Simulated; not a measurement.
**Molecular dynamics of AlPH$_{6}$O (part 1 of 5)**

System: AlPH$_{6}$O.
Method: RKS B3LYP/def2-SVP.

It belongs to a series of runs on one base structure; here: dynamics from the highest image of the converged band.

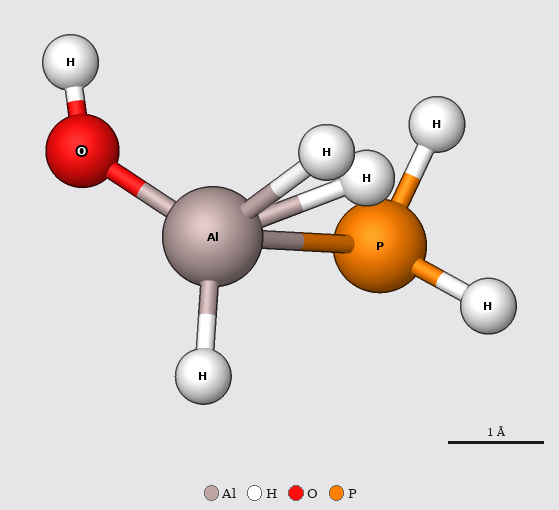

**Figure 1.** The structure as given in the input (ball-and-stick view, seen at a tilt). Sticks mark near contacts. Bond lengths as drawn: Al–H 1.57 to 1.74 Å, Al–O 1.70 Å, Al–P 2.54 Å, H–O 0.96 Å and H–P 1.42 to 1.43 Å.

Input file:
```yaml
crystal:
  periodic: [false, false, false]
  atoms:
    - { symbol: Al, position_ang: [-0.064476, 0.141281, 0.033734] }
    - { symbol: H, position_ang: [-0.282407, -0.164687, 1.712942] }
    - { symbol: H, position_ang: [1.453436, 0.109342, -0.350678] }
    - { symbol: O, position_ang: [-1.275415, -0.506849, -0.970561] }
    - { symbol: H, position_ang: [-2.202541, -0.701564, -0.821796] }
    - { symbol: P, position_ang: [-0.509944, 2.550042, 0.691587] }
    - { symbol: H, position_ang: [-1.626832, 2.630876, 1.573919] }
    - { symbol: H, position_ang: [0.479204, 2.901167, 1.655291] }
    - { symbol: H, position_ang: [-0.420725, 0.934095, 1.542063] }
basis:
  gaussian: { orbitals: def2-SVP }
hamiltonian:
  xc: b3lyp
md:
  timestep: 0.5
  n_steps: 200
  ensemble: nve
  temperature: 300.0
  initial_velocities: maxwell_boltzmann
  seed: 11489
```

Command:
```bash
dft run input.yaml --threads 1 --pin off --max-ram 2048MiB --backend cpu --events-out ev --progress --plain --runs-dir out
```

Output:
```
Engine: dft, x86_64-unknown-linux-gnu
Functional definition: B3LYP
  parameter a0 = 0.2
  parameter ax = 0.72
  parameter ac = 0.81
  exchange = (1 - a0 - ax)*slater_x + ax*b88_x + a0*exact_x
  correlation = (1 - ac)*vwn_rpa_c + ac*lyp_c
816 factors; integrals over basis functions are off by at most 3.9e-4 eV
mean field evaluation 1: about -18019.2558 eV, gradient 5.5e1 eV
mean field evaluation 2: about -17998.0422 eV, gradient 1.1e2 eV
mean field evaluation 4: about -18024.6609 eV, gradient 2.6e0 eV
mean field evaluation 8: about -18024.6835 eV, gradient 6.2e-2 eV
mean field -18024.68350107 eV, -662.3949010951 hartree, gradient 6.0e-5 eV, S^2 0.000000; 0 other end points of the search recorded, 0 dependent functions left out
the calculation of the forces begins
reference -18024.68374902 eV, -662.3949102072 hartree; 21, 21 occupied and 59, 59 virtual orbitals, 816 factors
md step     0: t =     0.00 fs  T =   300.0 K  F+E_penalty+E_count = -18024.68350107 eV  E_kin = 0.271446 eV  conserved = -18024.41205507 eV  (23 SCF iters)
these checks for a lower state are left out or cut short: starts, cluster_reference, orbital_swaps, neighbouring_geometries, increment
816 factors; integrals over basis functions are off by at most 4.0e-4 eV
mean field evaluation 16: about -18024.6791 eV, gradient 2.2e-3 eV
mean field -18024.67948362 eV, -662.3947534565 hartree, gradient 1.3e-5 eV, S^2 0.000000; 0 other end points of the search recorded, 0 dependent functions left out
the calculation of the forces begins
reference -18024.67973145 eV, -662.3947625639 hartree; 21, 21 occupied and 59, 59 virtual orbitals, 816 factors
md step     1: t =     0.50 fs  T =   295.6 K  F+E_penalty+E_count = -18024.67948362 eV  E_kin = 0.267467 eV  conserved = -18024.41201686 eV  (24 SCF iters)
[... from here on the SCF iterations and repeated set-up lines of each step are left out, up to the last step ...]
md step     2: t =     1.00 fs  T =   283.5 K  F+E_penalty+E_count = -18024.66843056 eV  E_kin = 0.256515 eV  conserved = -18024.41191568 eV  (24 SCF iters)
md step     3: t =     1.50 fs  T =   265.4 K  F+E_penalty+E_count = -18024.65193075 eV  E_kin = 0.240147 eV  conserved = -18024.41178382 eV  (23 SCF iters)
md step     4: t =     2.00 fs  T =   243.6 K  F+E_penalty+E_count = -18024.63207024 eV  E_kin = 0.220415 eV  conserved = -18024.41165543 eV  (23 SCF iters)
md step     5: t =     2.50 fs  T =   220.3 K  F+E_penalty+E_count = -18024.61090597 eV  E_kin = 0.199355 eV  conserved = -18024.41155090 eV  (23 SCF iters)
md step     6: t =     3.00 fs  T =   197.5 K  F+E_penalty+E_count = -18024.59014799 eV  E_kin = 0.178677 eV  conserved = -18024.41147072 eV  (23 SCF iters)
md step     7: t =     3.50 fs  T =   176.5 K  F+E_penalty+E_count = -18024.57113301 eV  E_kin = 0.159728 eV  conserved = -18024.41140499 eV  (23 SCF iters)
md step     8: t =     4.00 fs  T =   158.7 K  F+E_penalty+E_count = -18024.55496098 eV  E_kin = 0.143614 eV  conserved = -18024.41134686 eV  (23 SCF iters)
md step     9: t =     4.50 fs  T =   145.1 K  F+E_penalty+E_count = -18024.54259019 eV  E_kin = 0.131289 eV  conserved = -18024.41130127 eV  (23 SCF iters)
md step    10: t =     5.00 fs  T =   136.5 K  F+E_penalty+E_count = -18024.53476323 eV  E_kin = 0.123481 eV  conserved = -18024.41128206 eV  (24 SCF iters)
md step    11: t =     5.50 fs  T =   133.2 K  F+E_penalty+E_count = -18024.53179263 eV  E_kin = 0.120488 eV  conserved = -18024.41130417 eV  (24 SCF iters)
md step    12: t =     6.00 fs  T =   134.8 K  F+E_penalty+E_count = -18024.53333216 eV  E_kin = 0.121958 eV  conserved = -18024.41137411 eV  (24 SCF iters)
md step    13: t =     6.50 fs  T =   140.1 K  F+E_penalty+E_count = -18024.53827546 eV  E_kin = 0.126791 eV  conserved = -18024.41148483 eV  (24 SCF iters)
md step    14: t =     7.00 fs  T =   147.3 K  F+E_penalty+E_count = -18024.54486586 eV  E_kin = 0.133250 eV  conserved = -18024.41161574 eV  (24 SCF iters)
md step    15: t =     7.50 fs  T =   153.9 K  F+E_penalty+E_count = -18024.55102265 eV  E_kin = 0.139286 eV  conserved = -18024.41173659 eV  (24 SCF iters)
md step    16: t =     8.00 fs  T =   158.0 K  F+E_penalty+E_count = -18024.55481662 eV  E_kin = 0.143000 eV  conserved = -18024.41181636 eV  (23 SCF iters)
md step    17: t =     8.50 fs  T =   158.2 K  F+E_penalty+E_count = -18024.55495944 eV  E_kin = 0.143126 eV  conserved = -18024.41183376 eV  (23 SCF iters)
md step    18: t =     9.00 fs  T =   154.0 K  F+E_penalty+E_count = -18024.55113697 eV  E_kin = 0.139350 eV  conserved = -18024.41178668 eV  (23 SCF iters)
md step    19: t =     9.50 fs  T =   146.3 K  F+E_penalty+E_count = -18024.54403595 eV  E_kin = 0.132339 eV  conserved = -18024.41169662 eV  (24 SCF iters)
md step    20: t =    10.00 fs  T =   136.4 K  F+E_penalty+E_count = -18024.53501318 eV  E_kin = 0.123413 eV  conserved = -18024.41160000 eV  (23 SCF iters)
md step    21: t =    10.50 fs  T =   126.0 K  F+E_penalty+E_count = -18024.52553493 eV  E_kin = 0.114003 eV  conserved = -18024.41153174 eV  (24 SCF iters)
md step    22: t =    11.00 fs  T =   116.2 K  F+E_penalty+E_count = -18024.51664959 eV  E_kin = 0.105143 eV  conserved = -18024.41150615 eV  (24 SCF iters)
md step    23: t =    11.50 fs  T =   107.5 K  F+E_penalty+E_count = -18024.50876155 eV  E_kin = 0.097249 eV  conserved = -18024.41151289 eV  (24 SCF iters)
md step    24: t =    12.00 fs  T =    99.8 K  F+E_penalty+E_count = -18024.50178509 eV  E_kin = 0.090260 eV  conserved = -18024.41152529 eV  (24 SCF iters)
md step    25: t =    12.50 fs  T =    92.9 K  F+E_penalty+E_count = -18024.49554195 eV  E_kin = 0.084023 eV  conserved = -18024.41151845 eV  (24 SCF iters)
md step    26: t =    13.00 fs  T =    86.9 K  F+E_penalty+E_count = -18024.49014374 eV  E_kin = 0.078662 eV  conserved = -18024.41148128 eV  (24 SCF iters)
md step    27: t =    13.50 fs  T =    82.6 K  F+E_penalty+E_count = -18024.48616590 eV  E_kin = 0.074746 eV  conserved = -18024.41141966 eV  (24 SCF iters)
md step    28: t =    14.00 fs  T =    80.9 K  F+E_penalty+E_count = -18024.48456285 eV  E_kin = 0.073212 eV  conserved = -18024.41135051 eV  (24 SCF iters)
md step    29: t =    14.50 fs  T =    83.0 K  F+E_penalty+E_count = -18024.48640689 eV  E_kin = 0.075113 eV  conserved = -18024.41129349 eV  (24 SCF iters)
md step    30: t =    15.00 fs  T =    89.9 K  F+E_penalty+E_count = -18024.49258422 eV  E_kin = 0.081321 eV  conserved = -18024.41126301 eV  (24 SCF iters)
md step    31: t =    15.50 fs  T =   102.0 K  F+E_penalty+E_count = -18024.50357291 eV  E_kin = 0.092310 eV  conserved = -18024.41126324 eV  (24 SCF iters)
md step    32: t =    16.00 fs  T =   119.5 K  F+E_penalty+E_count = -18024.51937918 eV  E_kin = 0.108091 eV  conserved = -18024.41128801 eV  (24 SCF iters)
md step    33: t =    16.50 fs  T =   141.8 K  F+E_penalty+E_count = -18024.53964017 eV  E_kin = 0.128317 eV  conserved = -18024.41132307 eV  (24 SCF iters)
md step    34: t =    17.00 fs  T =   168.5 K  F+E_penalty+E_count = -18024.56383920 eV  E_kin = 0.152484 eV  conserved = -18024.41135529 eV  (24 SCF iters)
md step    35: t =    17.50 fs  T =   199.1 K  F+E_penalty+E_count = -18024.59150891 eV  E_kin = 0.180129 eV  conserved = -18024.41138017 eV  (25 SCF iters)
md step    36: t =    18.00 fs  T =   233.1 K  F+E_penalty+E_count = -18024.62229413 eV  E_kin = 0.210887 eV  conserved = -18024.41140725 eV  (24 SCF iters)
md step    37: t =    18.50 fs  T =   270.1 K  F+E_penalty+E_count = -18024.65580274 eV  E_kin = 0.244347 eV  conserved = -18024.41145590 eV  (24 SCF iters)
md step    38: t =    19.00 fs  T =   309.2 K  F+E_penalty+E_count = -18024.69131261 eV  E_kin = 0.279770 eV  conserved = -18024.41154301 eV  (24 SCF iters)
md step    39: t =    19.50 fs  T =   349.1 K  F+E_penalty+E_count = -18024.72752604 eV  E_kin = 0.315857 eV  conserved = -18024.41166910 eV  (24 SCF iters)
md step    40: t =    20.00 fs  T =   387.7 K  F+E_penalty+E_count = -18024.76257345 eV  E_kin = 0.350759 eV  conserved = -18024.41181433 eV  (24 SCF iters)
md step    41: t =    20.50 fs  T =   422.6 K  F+E_penalty+E_count = -18024.79432355 eV  E_kin = 0.382376 eV  conserved = -18024.41194776 eV  (24 SCF iters)
md step    42: t =    21.00 fs  T =   451.8 K  F+E_penalty+E_count = -18024.82086711 eV  E_kin = 0.408826 eV  conserved = -18024.41204148 eV  (24 SCF iters)
md step    43: t =    21.50 fs  T =   474.0 K  F+E_penalty+E_count = -18024.84095540 eV  E_kin = 0.428876 eV  conserved = -18024.41207972 eV  (24 SCF iters)
md step    44: t =    22.00 fs  T =   488.7 K  F+E_penalty+E_count = -18024.85424114 eV  E_kin = 0.442180 eV  conserved = -18024.41206154 eV  (23 SCF iters)
md step    45: t =    22.50 fs  T =   496.6 K  F+E_penalty+E_count = -18024.86129244 eV  E_kin = 0.449298 eV  conserved = -18024.41199441 eV  (23 SCF iters)
md step    46: t =    23.00 fs  T =   499.1 K  F+E_penalty+E_count = -18024.86345671 eV  E_kin = 0.451567 eV  conserved = -18024.41188981 eV  (23 SCF iters)
md step    47: t =    23.50 fs  T =   498.3 K  F+E_penalty+E_count = -18024.86265508 eV  E_kin = 0.450895 eV  conserved = -18024.41176051 eV  (23 SCF iters)
md step    48: t =    24.00 fs  T =   496.8 K  F+E_penalty+E_count = -18024.86115295 eV  E_kin = 0.449531 eV  conserved = -18024.41162179 eV  (23 SCF iters)
md step    49: t =    24.50 fs  T =   497.1 K  F+E_penalty+E_count = -18024.86130298 eV  E_kin = 0.449811 eV  conserved = -18024.41149232 eV  (23 SCF iters)
md step    50: t =    25.00 fs  T =   501.6 K  F+E_penalty+E_count = -18024.86525011 eV  E_kin = 0.453857 eV  conserved = -18024.41139341 eV  (23 SCF iters)
md step    51: t =    25.50 fs  T =   512.0 K  F+E_penalty+E_count = -18024.87461231 eV  E_kin = 0.463268 eV  conserved = -18024.41134458 eV  (23 SCF iters)
md step    52: t =    26.00 fs  T =   529.2 K  F+E_penalty+E_count = -18024.89019119 eV  E_kin = 0.478832 eV  conserved = -18024.41135908 eV  (23 SCF iters)
md step    53: t =    26.50 fs  T =   553.0 K  F+E_penalty+E_count = -18024.91177745 eV  E_kin = 0.500338 eV  conserved = -18024.41143990 eV  (23 SCF iters)
md step    54: t =    27.00 fs  T =   581.9 K  F+E_penalty+E_count = -18024.93810623 eV  E_kin = 0.526528 eV  conserved = -18024.41157809 eV  (23 SCF iters)
md step    55: t =    27.50 fs  T =   613.7 K  F+E_penalty+E_count = -18024.96699816 eV  E_kin = 0.555247 eV  conserved = -18024.41175133 eV  (23 SCF iters)
md step    56: t =    28.00 fs  T =   645.2 K  F+E_penalty+E_count = -18024.99571138 eV  E_kin = 0.583787 eV  conserved = -18024.41192470 eV  (22 SCF iters)
md step    57: t =    28.50 fs  T =   673.5 K  F+E_penalty+E_count = -18025.02148886 eV  E_kin = 0.609431 eV  conserved = -18024.41205795 eV  (23 SCF iters)
md step    58: t =    29.00 fs  T =   696.4 K  F+E_penalty+E_count = -18025.04219142 eV  E_kin = 0.630073 eV  conserved = -18024.41211794 eV  (23 SCF iters)
md step    59: t =    29.50 fs  T =   712.6 K  F+E_penalty+E_count = -18025.05682145 eV  E_kin = 0.644730 eV  conserved = -18024.41209118 eV  (23 SCF iters)
md step    60: t =    30.00 fs  T =   722.5 K  F+E_penalty+E_count = -18025.06574555 eV  E_kin = 0.653758 eV  conserved = -18024.41198800 eV  (24 SCF iters)
md step    61: t =    30.50 fs  T =   728.0 K  F+E_penalty+E_count = -18025.07054169 eV  E_kin = 0.658704 eV  conserved = -18024.41183733 eV  (23 SCF iters)
md step    62: t =    31.00 fs  T =   731.5 K  F+E_penalty+E_count = -18025.07354462 eV  E_kin = 0.661868 eV  conserved = -18024.41167654 eV  (23 SCF iters)
md step    63: t =    31.50 fs  T =   735.7 K  F+E_penalty+E_count = -18025.07725563 eV  E_kin = 0.665715 eV  conserved = -18024.41154055 eV  (23 SCF iters)
md step    64: t =    32.00 fs  T =   743.1 K  F+E_penalty+E_count = -18025.08379238 eV  E_kin = 0.672341 eV  conserved = -18024.41145166 eV  (23 SCF iters)
md step    65: t =    32.50 fs  T =   755.0 K  F+E_penalty+E_count = -18025.09451956 eV  E_kin = 0.683102 eV  conserved = -18024.41141798 eV  (23 SCF iters)
md step    66: t =    33.00 fs  T =   772.0 K  F+E_penalty+E_count = -18025.10992080 eV  E_kin = 0.698488 eV  conserved = -18024.41143263 eV  (23 SCF iters)
md step    67: t =    33.50 fs  T =   793.8 K  F+E_penalty+E_count = -18025.12971368 eV  E_kin = 0.718236 eV  conserved = -18024.41147753 eV  (23 SCF iters)
md step    68: t =    34.00 fs  T =   819.6 K  F+E_penalty+E_count = -18025.15313293 eV  E_kin = 0.741600 eV  conserved = -18024.41153274 eV  (23 SCF iters)
md step    69: t =    34.50 fs  T =   848.4 K  F+E_penalty+E_count = -18025.17923941 eV  E_kin = 0.767652 eV  conserved = -18024.41158707 eV  (23 SCF iters)
md step    70: t =    35.00 fs  T =   879.1 K  F+E_penalty+E_count = -18025.20709648 eV  E_kin = 0.795453 eV  conserved = -18024.41164328 eV  (23 SCF iters)
md step    71: t =    35.50 fs  T =   910.7 K  F+E_penalty+E_count = -18025.23573116 eV  E_kin = 0.824016 eV  conserved = -18024.41171509 eV  (23 SCF iters)
md step    72: t =    36.00 fs  T =   941.8 K  F+E_penalty+E_count = -18025.26394261 eV  E_kin = 0.852131 eV  conserved = -18024.41181206 eV  (23 SCF iters)
md step    73: t =    36.50 fs  T =   970.6 K  F+E_penalty+E_count = -18025.29016524 eV  E_kin = 0.878237 eV  conserved = -18024.41192778 eV  (23 SCF iters)
md step    74: t =    37.00 fs  T =   995.3 K  F+E_penalty+E_count = -18025.31257504 eV  E_kin = 0.900538 eV  conserved = -18024.41203717 eV  (23 SCF iters)
md step    75: t =    37.50 fs  T =  1013.9 K  F+E_penalty+E_count = -18025.32946871 eV  E_kin = 0.917360 eV  conserved = -18024.41210892 eV  (23 SCF iters)
md step    76: t =    38.00 fs  T =  1025.2 K  F+E_penalty+E_count = -18025.33974442 eV  E_kin = 0.927625 eV  conserved = -18024.41211942 eV  (23 SCF iters)
md step    77: t =    38.50 fs  T =  1029.2 K  F+E_penalty+E_count = -18025.34325857 eV  E_kin = 0.931196 eV  conserved = -18024.41206225 eV  (23 SCF iters)
md step    78: t =    39.00 fs  T =  1026.7 K  F+E_penalty+E_count = -18025.34091574 eV  E_kin = 0.928967 eV  conserved = -18024.41194860 eV  (23 SCF iters)
md step    79: t =    39.50 fs  T =  1019.7 K  F+E_penalty+E_count = -18025.33448397 eV  E_kin = 0.922682 eV  conserved = -18024.41180221 eV  (23 SCF iters)
md step    80: t =    40.00 fs  T =  1010.8 K  F+E_penalty+E_count = -18025.32621207 eV  E_kin = 0.914558 eV  conserved = -18024.41165387 eV  (23 SCF iters)
md step    81: t =    40.50 fs  T =  1002.2 K  F+E_penalty+E_count = -18025.31834635 eV  E_kin = 0.906812 eV  conserved = -18024.41153463 eV  (24 SCF iters)
md step    82: t =    41.00 fs  T =   996.0 K  F+E_penalty+E_count = -18025.31265545 eV  E_kin = 0.901188 eV  conserved = -18024.41146768 eV  (23 SCF iters)
md step    83: t =    41.50 fs  T =   993.2 K  F+E_penalty+E_count = -18025.31008811 eV  E_kin = 0.898627 eV  conserved = -18024.41146070 eV  (23 SCF iters)
md step    84: t =    42.00 fs  T =   993.8 K  F+E_penalty+E_count = -18025.31067986 eV  E_kin = 0.899178 eV  conserved = -18024.41150147 eV  (23 SCF iters)
md step    85: t =    42.50 fs  T =   997.1 K  F+E_penalty+E_count = -18025.31375125 eV  E_kin = 0.902187 eV  conserved = -18024.41156421 eV  (23 SCF iters)
md step    86: t =    43.00 fs  T =  1002.0 K  F+E_penalty+E_count = -18025.31829826 eV  E_kin = 0.906674 eV  conserved = -18024.41162400 eV  (23 SCF iters)
md step    87: t =    43.50 fs  T =  1007.6 K  F+E_penalty+E_count = -18025.32336576 eV  E_kin = 0.911696 eV  conserved = -18024.41166926 eV  (23 SCF iters)
md step    88: t =    44.00 fs  T =  1012.9 K  F+E_penalty+E_count = -18025.32822211 eV  E_kin = 0.916519 eV  conserved = -18024.41170342 eV  (23 SCF iters)
md step    89: t =    44.50 fs  T =  1017.4 K  F+E_penalty+E_count = -18025.33231607 eV  E_kin = 0.920581 eV  conserved = -18024.41173461 eV  (23 SCF iters)
md step    90: t =    45.00 fs  T =  1020.5 K  F+E_penalty+E_count = -18025.33516936 eV  E_kin = 0.923407 eV  conserved = -18024.41176266 eV  (23 SCF iters)
md step    91: t =    45.50 fs  T =  1021.9 K  F+E_penalty+E_count = -18025.33638619 eV  E_kin = 0.924609 eV  conserved = -18024.41177672 eV  (23 SCF iters)
md step    92: t =    46.00 fs  T =  1021.3 K  F+E_penalty+E_count = -18025.33581640 eV  E_kin = 0.924053 eV  conserved = -18024.41176347 eV  (23 SCF iters)
md step    93: t =    46.50 fs  T =  1019.0 K  F+E_penalty+E_count = -18025.33374856 eV  E_kin = 0.922030 eV  conserved = -18024.41171841 eV  (23 SCF iters)
md step    94: t =    47.00 fs  T =  1016.0 K  F+E_penalty+E_count = -18025.33096737 eV  E_kin = 0.919317 eV  conserved = -18024.41165076 eV  (23 SCF iters)
md step    95: t =    47.50 fs  T =  1013.5 K  F+E_penalty+E_count = -18025.32860328 eV  E_kin = 0.917025 eV  conserved = -18024.41157869 eV  (23 SCF iters)
md step    96: t =    48.00 fs  T =  1012.7 K  F+E_penalty+E_count = -18025.32783242 eV  E_kin = 0.916310 eV  conserved = -18024.41152290 eV  (23 SCF iters)
md step    97: t =    48.50 fs  T =  1014.6 K  F+E_penalty+E_count = -18025.32954529 eV  E_kin = 0.918047 eV  conserved = -18024.41149876 eV  (23 SCF iters)
md step    98: t =    49.00 fs  T =  1019.6 K  F+E_penalty+E_count = -18025.33410186 eV  E_kin = 0.922591 eV  conserved = -18024.41151124 eV  (23 SCF iters)
md step    99: t =    49.50 fs  T =  1027.5 K  F+E_penalty+E_count = -18025.34124467 eV  E_kin = 0.929689 eV  conserved = -18024.41155583 eV  (23 SCF iters)
md step   100: t =    50.00 fs  T =  1037.3 K  F+E_penalty+E_count = -18025.35017761 eV  E_kin = 0.938557 eV  conserved = -18024.41162020 eV  (23 SCF iters)
md step   101: t =    50.50 fs  T =  1047.8 K  F+E_penalty+E_count = -18025.35977418 eV  E_kin = 0.948085 eV  conserved = -18024.41168877 eV  (23 SCF iters)
md step   102: t =    51.00 fs  T =  1057.8 K  F+E_penalty+E_count = -18025.36883559 eV  E_kin = 0.957085 eV  conserved = -18024.41175034 eV  (24 SCF iters)
md step   103: t =    51.50 fs  T =  1065.9 K  F+E_penalty+E_count = -18025.37629180 eV  E_kin = 0.964491 eV  conserved = -18024.41180124 eV  (23 SCF iters)
md step   104: t =    52.00 fs  T =  1071.4 K  F+E_penalty+E_count = -18025.38127515 eV  E_kin = 0.969429 eV  conserved = -18024.41184604 eV  (23 SCF iters)
md step   105: t =    52.50 fs  T =  1073.3 K  F+E_penalty+E_count = -18025.38307150 eV  E_kin = 0.971182 eV  conserved = -18024.41188906 eV  (23 SCF iters)
md step   106: t =    53.00 fs  T =  1071.1 K  F+E_penalty+E_count = -18025.38106700 eV  E_kin = 0.969143 eV  conserved = -18024.41192414 eV  (22 SCF iters)
md step   107: t =    53.50 fs  T =  1064.2 K  F+E_penalty+E_count = -18025.37484078 eV  E_kin = 0.962910 eV  conserved = -18024.41193114 eV  (23 SCF iters)
md step   108: t =    54.00 fs  T =  1052.8 K  F+E_penalty+E_count = -18025.36444968 eV  E_kin = 0.952562 eV  conserved = -18024.41188726 eV  (22 SCF iters)
md step   109: t =    54.50 fs  T =  1037.7 K  F+E_penalty+E_count = -18025.35075088 eV  E_kin = 0.938967 eV  conserved = -18024.41178421 eV  (23 SCF iters)
md step   110: t =    55.00 fs  T =  1021.0 K  F+E_penalty+E_count = -18025.33549713 eV  E_kin = 0.923855 eV  conserved = -18024.41164222 eV  (23 SCF iters)
md step   111: t =    55.50 fs  T =  1005.2 K  F+E_penalty+E_count = -18025.32101670 eV  E_kin = 0.909512 eV  conserved = -18024.41150498 eV  (23 SCF iters)
```

Cost: the B3LYP/def2-SVP dynamics run behind this (9 atoms in its input) took 5.1 min on one thread of Intel Xeon 6975P-C (Granite Rapids), with a peak memory of 0.16 GiB. The host was shared, so the time is rough. The program was a development build.
